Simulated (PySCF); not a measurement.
# C₆H₈N₂ (SMILES C#C[C@H](C#N)CCN): what the fields show

The calculation's input:

```
{"job": {"kind": "nmr", "xc": "PBE0", "basis": "pcSseg-1"}, "charge": 0, "multiplicity": 1}
C      3.009790    -1.174972    -0.981285
C      2.042080    -0.541823    -0.675308
C      0.870310     0.210466    -0.257815
C      1.207798     0.951763     0.939411
N      1.476346     1.517134     1.895509
C     -0.335763    -0.710370     0.008574
C     -1.593916     0.122031     0.253896
N     -1.875320     0.940428    -0.916266
H      3.855228    -1.724457    -1.270050
H      0.586053     0.928504    -1.038640
H     -0.480392    -1.351179    -0.864420
H     -0.137348    -1.345807     0.873925
H     -1.421288     0.795940     1.098049
H     -2.421680    -0.554228     0.524784
H     -2.160437     0.355292    -1.695561
H     -2.629059     1.590222    -0.725257
```

Run with:

```sh
OMP_NUM_THREADS=1 python probes_run.py task.json out
```

Geometry: GFN2-xTB.

Method: PySCF 2.14.0, PBE0/pcSseg-1, SCF density, gas phase, non-relativistic.

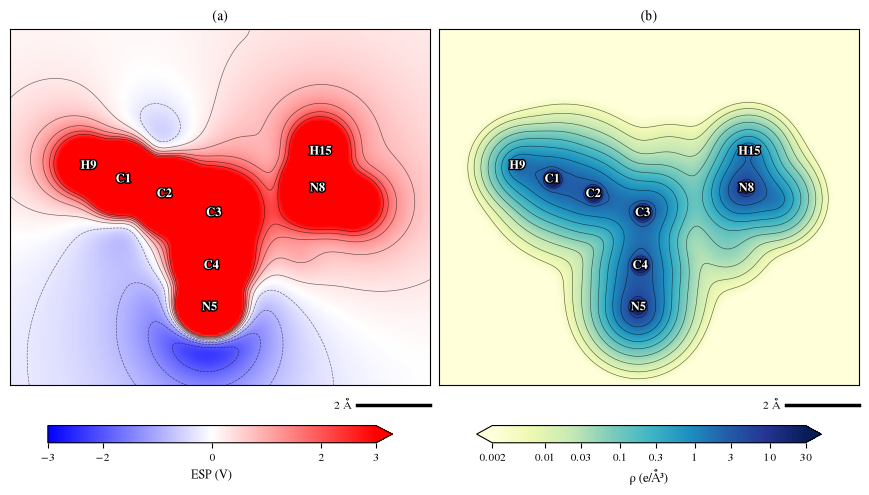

Figure 1. (a) molecular electrostatic potential; (b) electron density on the plane of atoms C2, C3 and C4.

### Read the bonding off the picture.

- The plane passes through C, N and H nuclei.
- C–N (1.14 Å): ρ is about 3.6 e/Å³ halfway.
- C–C (1.20 Å): ρ is about 2.7 e/Å³ halfway.
- N–H (1.02 Å): the density is about 2.8 e/Å³ at the midpoint.
- C–H (1.05 Å): ρ at the midpoint is about 2.1 e/Å³.
- In this plane, outside the dense part of the molecule, the potential is most negative (−2.3 V) near N5.

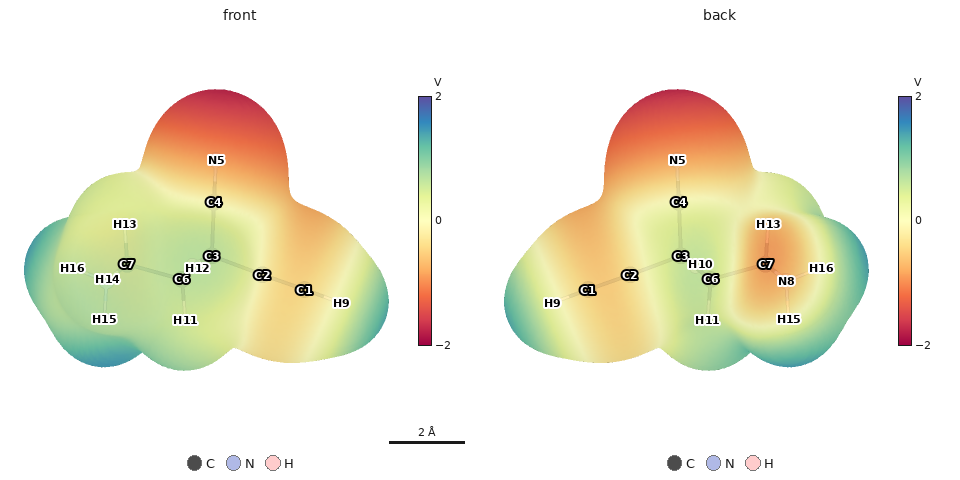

Figure 2. The molecular electrostatic potential painted on the density surface at 0.001 e/bohr³, seen from the front and from behind; the colour scale runs from red (negative) to blue (positive).

### Which sites attract a positive test charge, and which a negative one?

A positive charge is drawn to the negative regions and a negative charge to the positive ones. The most negative region (about −1.7 V) lies over N5, the most positive (about +1.4 V) over H15 and H16. N5 is a likely acceptor of a hydrogen bond.

### What dipole moment does the calculation give?

Its dipole moment is 4.73 D.

Cost: the PBE0/pcSseg-1 NMR shielding run behind this (16 atoms in its input) took 31 s on one thread of Arm Neoverse V1, with a peak memory of 0.79 GiB. The host was shared with other jobs, which can slow a run.
